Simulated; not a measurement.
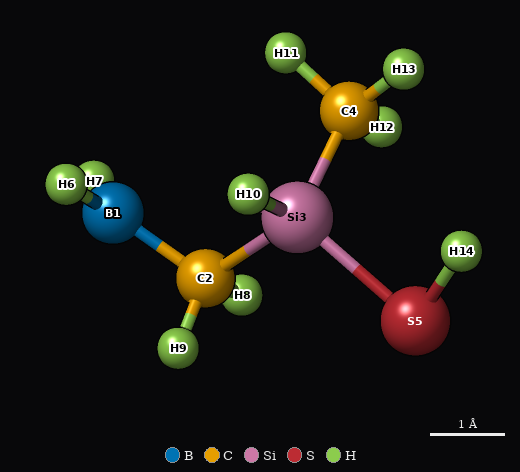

Starting structure of C2H9BSSi. Style: ball-and-stick. Shown at a tilt.

The run was meant to prepare an end point of a later path (hydrogen shift) calculation, from a guessed geometry; whether the relaxed structure still is that end point isn't judged here.

All numbers below come from RKS r2SCAN-D4/6-31G*.

Input
```yaml
crystal:
  periodic: [false, false, false]
  atoms:
    - { symbol: B, position_ang: [-0.6833, -1.2782, 1.6978] }
    - { symbol: C, position_ang: [0.4648, -1.1829, 0.6481] }
    - { symbol: Si, position_ang: [0.5346, 0.5169, -0.1463] }
    - { symbol: C, position_ang: [-0.894, 0.856, -1.1475] }
    - { symbol: S, position_ang: [2.2898, 0.5961, -1.4295] }
    - { symbol: H, position_ang: [-0.74, -0.4975, 2.6217] }
    - { symbol: H, position_ang: [-1.5916, -1.9951, 1.5309] }
    - { symbol: H, position_ang: [0.3493, -1.9227, -0.1507] }
    - { symbol: H, position_ang: [1.4232, -1.3785, 1.2206] }
    - { symbol: H, position_ang: [0.6946, 1.5383, 0.9413] }
    - { symbol: H, position_ang: [-1.8695, 0.823, -0.4629] }
    - { symbol: H, position_ang: [-1.0487, 0.0748, -1.911] }
    - { symbol: H, position_ang: [-0.9366, 1.8698, -1.6371] }
    - { symbol: H, position_ang: [1.9943, 1.9508, -1.7468] }
basis:
  gaussian: { orbitals: "6-31G*" }
hamiltonian:
  xc: r2scan
  dispersion: d4
relax:
  f_tol: 0.02
  max_steps: 50
```

Command:
```bash
dft run input.yaml --threads 2 --pin off --max-ram 3072MiB --backend cpu --events-out ev --progress --plain --runs-dir out
```

**What does the optimiser find from here?**

The atom that moves furthest after the best rigid fit is H7 (0.54 Å). By element the largest moves are H 0.54 Å, C 0.17 Å, B 0.12 Å, S 0.09 Å, Si 0.05 Å. Some distances before and after: Si3–C4 1.777 → 1.876 Å, C4–H11 1.192 → 1.098 Å, S5–H14 1.422 → 1.351 Å, C2–H9 1.133 → 1.099 Å. Among the angles between lasting bonds that change: B1–C2–H9 105.8° → 114.5°, Si3–S5–H14 89.9° → 96.2°, B1–C2–Si3 111.6° → 106.5°. Among other motions, groups turn about B1–C2 by about 30°. After 8 accepted moves (11 points after the start) the energy has fallen by 0.455 eV. The largest force component goes from 4 to 0.015 eV/Å. The line search rejected the trial steps at points 3, 7, 10 of the run, counted from 0.

Step by step:

| step | E − E(0), eV | largest force component, eV/Å | note |
| --- | --- | --- | --- |
| 0 | 0.0000 | 3.9695 |  |
| 1 | -0.2725 | 1.6476 |  |
| 2 | -0.4039 | 0.2926 |  |
| 3 | -0.3174 | 1.4474 | rejected |
| 4 | -0.4300 | 0.1331 |  |
| 5 | -0.4403 | 0.1166 |  |
| 6 | -0.4493 | 0.0683 |  |
| 7 | -0.4486 | 0.3631 | rejected |
| 8 | -0.4538 | 0.0477 |  |
| 9 | -0.4543 | 0.0744 |  |
| 10 | -0.4543 | 0.1070 | rejected |
| 11 | -0.4549 | 0.0150 |  |

Final geometry:

```xyz
14

B    -0.7110   -1.2550    1.5841
C     0.5665   -1.1676    0.7246
Si    0.5406    0.5388   -0.1072
C    -1.0440    0.8362   -1.0661
S     2.2673    0.5153   -1.4082
H    -0.7232   -0.8328    2.7090
H    -1.7364   -1.6732    1.1163
H     0.6070   -1.8915   -0.1012
H     1.5031   -1.1879    1.2982
H     0.7126    1.6106    0.9155
H    -1.9043    0.8910   -0.3853
H    -1.2270    0.0228   -1.7785
H    -1.0035    1.7761   -1.6300
H     2.1392    1.7882   -1.8426
```

After the run, drawn alike:

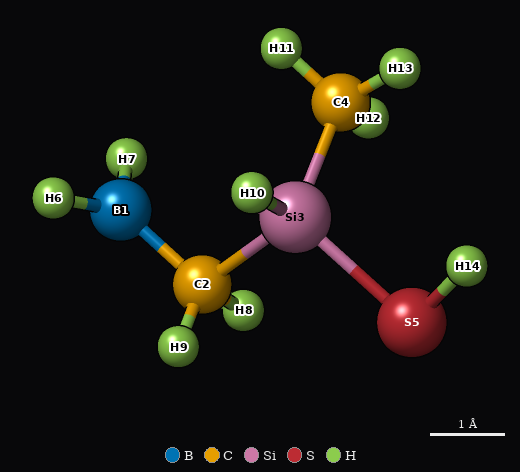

Run time: the r2SCAN-D4/6-31G* relaxation behind this (14 atoms in its input) took 46 s of wall time on 2 threads of AMD EPYC 7B13 (Zen 3), with a peak memory of 0.2 GiB. The host was shared, and the program was a development build.
